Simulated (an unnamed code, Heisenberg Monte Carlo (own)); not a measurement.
# From J_ij to an ordering temperature, by hand: 1 ML Co on Au(001), 3 substrate layers, relaxed

The couplings of 1 ML Co on Au(001), 3 substrate layers, relaxed come from one DFT run. What ordering temperature do they give in mean field, and can the program's values be reproduced by hand?

Main program and level: unnamed code; PBE; plane-wave spin-polarised DFT, collinear, PAW, exchange couplings from one run's states; PAW set soft_1.

In doubt: warnings of the run leave room for a lower electronic state (unnamed code), so energies may not be the lowest and differences between runs may mislead; couplings from runs with rigid moments are approximate, which bears on exchange couplings and what follows from them.

### Step 1. Starting point

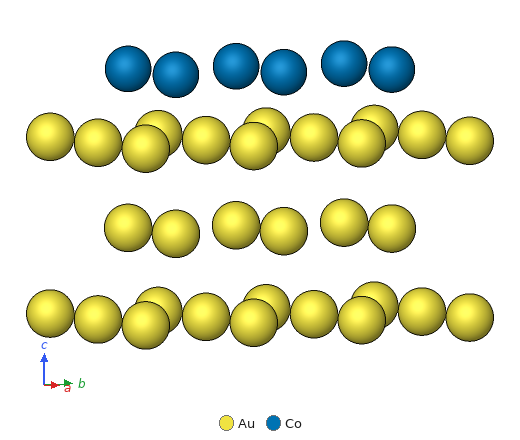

The starting structure, seen from the side, with the c axis up (gold yellow, cobalt blue). 2×3×1 cells are drawn. Some periodic images of atoms are drawn too.

The cell holds 4 atoms: 3 Au and 1 Co. Cell: a = 2.878 Å, b = 2.878 Å, c = 19.828 Å, α = 90.0°, β = 90.0°, γ = 90.0°. Relaxed from a cell built as: pseudomorphic film on a typed substrate lattice, hard-sphere layer spacings, unrelaxed, 14 A of vacuum. Vacuum lies along c.

### Step 2. Given

File input.yaml:

```yaml
crystal:
  lattice:
    - [2.877925, 0.0, 0.0]
    - [0.0, 2.877925, 0.0]
    - [0.0, 0.0, 19.827639]
  atoms:
    - { symbol: Au, position: [0.0, 0.0, 0.34642565] }
    - { symbol: Au, position: [0.5, 0.5, 0.45391379] }
    - { symbol: Au, position: [0.0, 0.0, 0.56398618] }
    - { symbol: Co, position: [0.5, 0.5, 0.64966338], spin: 2.0 }
magnetization:
  spin_polarized: true
kpoints:
  mp_grid: { grid: [16, 16, 1] }
  band_path:
    path: [[0.0, 0.0, 0.0], [0.0, 0.5, 0.0], [0.5, 0.5, 0.0], [0.0, 0.0, 0.0]]
    npoints: 11
hamiltonian:
  xc: pbe
  pseudopotentials: { kind: paw, paw: { folder: soft_1 } }
scf:
  occupations: { method: fermi_dirac, width: 0.1 }
  lower_state_search: "off"
output:
  write_bands: true
  eigenstates:
    nscf_kmesh: { grid: [24, 24, 1] }
    top_band: c74
    exchange_couplings: { magnetic: [{ species: Co }] }
checkpoint:
  read: ground.run
```

Command:

```
> dft run input.yaml --threads 4 --pin off --max-ram 8192MiB --backend cpu --events-out ev --progress --plain --runs-dir out
```

Numbers of over 12 decimals in the logs are rounded to 6 here.

Output:

```text
Engine: dft, aarch64-unknown-linux-gnu
Pseudopotentials: kind: paw
Pseudopotential: Au, paw, valence charge 19, recommended cutoff 420 eV (normal), soft_1/Au.paw
Pseudopotential: Co, paw, valence charge 17, recommended cutoff 420 eV (normal), soft_1/Co.paw
Functional definition: PBE
  parameter kappa = 0.804
  parameter beta = 0.066725
  exchange = pbe_x(kappa = kappa, mu = beta*pi^2/3)
[...]
k-point 0 ↑: bands = [... 33 lower, 2.7404, 2.7404, 2.9604, 3.0447, 3.3301, 3.3301, 4.4828, 6.2392, ... 5 higher]
  k-point 1 ↑: bands = [... 33 lower, 2.6544, 2.7560, 2.9275, 3.0379, 3.2631, 3.3397, 4.6406, 6.4298, ... 5 higher]
  k-point 2 ↑: bands = [... 33 lower, 2.7254, 2.7609, 2.8227, 3.0489, 3.1426, 3.3580, 5.0172, 6.9311, ... 5 higher]
  k-point 44 ↓: bands = [... 33 lower, 4.0777, 5.3708, 5.3801, 6.9783, 6.9783, 9.2553, 9.2553, 10.0708, ... 5 higher]
[key lines of the parts left out:]
SCF converged after 3 iterations
Magnetization: 1.9546 μB (37.9773 up, 36.0227 down)
Free energy (F): -44577.650222 eV
Fermi energy:    4.775888 eV
```

It took 9.4 min on 4 threads of Arm Neoverse V2, shared host; peak memory 3 GiB.

This run about the ferromagnetic state, at constrained moments, gave the couplings below. The convention is E = −Σ J_ij e_i·e_j over ordered pairs of unit vectors, so every pair counts twice and J > 0 favours parallel moments. The Co atoms that carry the moments see the same couplings, so one of them stands for all; s is +1 for neighbours whose moment is parallel in this state and −1 for opposed ones.

```
distance (Å)  neighbours z   s  J (meV)
        2.88             4  +1     17.2
        4.07             4  +1     1.37
        5.76             4  +1   -0.015
        6.44             8  +1    0.258
```

Shells beyond 6.44 Å are left out: from this cut on the running sum stays, over the next shells, within 2.5 % of the sum out to 8.6 Å, so closeness to the program's value is partly built in; the exercise shows the formula.

### Step 3. The molecular field

Replace the neighbours of one spin by their thermal mean, ⟨e_j⟩ = s_j m ẑ. Since each pair enters the energy twice, the spin feels E = −h e_z with h = 2 J₀ m and J₀ = Σ z s J. A classical unit vector in this field has m = L(h/k_BT), and the Langevin function starts as L(x) ≈ x/3. A solution with m ≠ 0 first appears where 2 J₀/(3 k_BT) = 1.

| distance (Å) | z × s × J | term (meV) | running J₀ (meV) | 2 J₀/3k_B (K) |
| --- | --- | --- | --- | --- |
| 2.88 | 4 × (+1) × (17.2) | 68.8 | 68.8 | 532 |
| 4.07 | 4 × (+1) × (1.37) | 5.48 | 74.3 | 575 |
| 5.76 | 4 × (+1) × (-0.015) | -0.06 | 74.2 | 574 |
| 6.44 | 8 × (+1) × (0.258) | 2.06 | 76.3 | 590 |

With k_B = 0.08617 meV/K: T = 2 × 76.28 / (3 × 0.08617) = 590 K. The program, summing all shells, gives 587 K.

### Step 4. A magnon energy

A small precession e_i ∝ exp(iq·R_i) about the ferromagnet obeys ħω(q) = (2g/μ)[J(0) − J(q)], without damping, with g = 2, μ = 1.969 the moment in Bohr magnetons that a rotation carries, and J(q) = Σ J cos(q·R). At the point M, q = (0.500, 0.500, 0.000) in fractions of the reciprocal vectors:

| distance (Å) | z | Σ cos(q·R) | (z − Σ cos) × J (meV) |
| --- | --- | --- | --- |
| 2.88 | 4 | -4.00 | 138 |
| 4.07 | 4 | 4.00 | 0 |
| 5.76 | 4 | 4.00 | 0 |
| 6.44 | 8 | -8.00 | 4.13 |

The sum is 142 meV, so ħω = 4 × 141.7 / 1.969 = 288 meV. The program's branch has 275 meV there.

### Step 5. A check against total energies

The energy of a collinear order is −Σ z s J a spin, with the signs s of that order. Summed by program over every pair out to 8.6 Å, against the free energies of self-consistent runs at a smearing of 0.1 eV (meV a magnetic atom, above «ferro +»; q in fractions of the reciprocal vectors of the smallest cell):

| typed order | from the couplings | self-consistent | largest moment (μB) |
| --- | --- | --- | --- |
| antiferro q=(0,1/2,0) +− | 80.3 | 86.6 | 1.95 |

### Step 6. Outcome

| Quantity | Value |
| --- | --- |
| J₀ from the table | 76.3 meV |
| mean-field temperature by hand | 590 K |
| mean-field temperature of the program | 587 K |
| magnon at M, by hand and by the program | 288 and 275 meV |

**Reading.** The table gives J₀ = 76.3 meV and a mean-field temperature of 590 K, 0.57 % from the program's value. Summed by distance, the neighbours at 2.88 Å support the order most, with 68.8 meV. The couplings miss the energies of the other orders by up to 7 %; leaving out the last 1 Å of pairs moves the sums by up to 1.34 meV.

To bear in mind: Isotropic couplings in fewer than three dimensions give no order above 0 K, so the mean-field number is a scale of the couplings and no transition. In sibling runs with other settings (the kind of rotation; 1 of 1 at rigid moments) this order has 605 K in mean field. This exercise is set only for crystals whose listed pairs give the program's mean-field value within 4 %, so that agreement is no test of the method. Temperatures are for classical spins of fixed length. The program's own search for lower states was off in the run that this rests on.

[Logs and program files are shortened in this print: banners, set-up blocks, solver, clock and traceback lines can be left out without a mark of their own.]

[Logs are printed without paths, hosts, clocks, repeated set-up lines and the standing remarks that a program may print on its own settings, such as how far it seeks lower states.]

[Hosts, paths, dates, database ids (printed as entryN), source tags and the programs' standing remarks are cut or masked in the printed files.]

[Where a cell is said to come from a database of computed structures, the database is the Materials Project.]
